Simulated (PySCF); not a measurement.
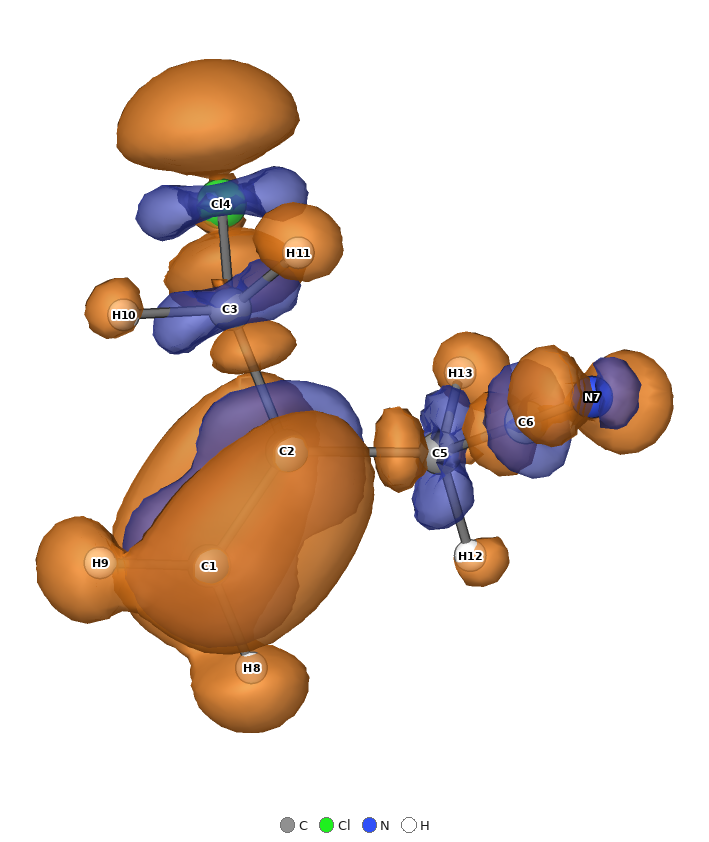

Figure 1: C₅H₆ClN, SMILES `C=C(CCl)CC#N`. Fukui function f⁻ = ρ(N) − ρ(N−1) at fixed geometry, surfaces at ±0.02 e/Å³ (orange positive, blue negative).

Level of theory: PBE0/6-31+G* (PySCF), at a geometry from GFN2-xTB. No frequency check shows the geometry to be a minimum.

Geometry (Å), atoms numbered from 1:

```
C1      -0.0942    2.1902    0.0895
C2      -0.0997    0.8686    0.0261
C3       0.8086    0.0197    0.8537
Cl4      2.0354   -0.7635   -0.2075
C5      -1.0217    0.1037   -0.8929
C6      -2.0154   -0.5966   -0.1159
N7      -2.7901   -1.1441    0.5211
H8      -0.7556    2.7927   -0.5093
H9       0.5715    2.7220    0.7470
H10      1.3577    0.6075    1.5871
H11      0.2660   -0.7903    1.3432
H12     -1.5283    0.7769   -1.5877
H13     -0.4478   -0.6343   -1.4622
```

### Which atoms respond most to the removal of an electron?

f⁻ (Hirshfeld-condensed) is largest on Cl4 (0.23), C1 (0.21) and C2 (0.15); the vertical ionisation energy is 10.32 eV (the stability of the cation's solution wasn't checked). Condensed values hint at sites of electrophilic attack but needn't mark the atom that reacts. Shares this close don't rank the sites. Orbital relaxation makes it negative in places (0.23 e in all).

Cost of the run: 100 s on 1 thread of Intel(R) Xeon(R) Processor (shared host), peak memory 0.72 GiB.
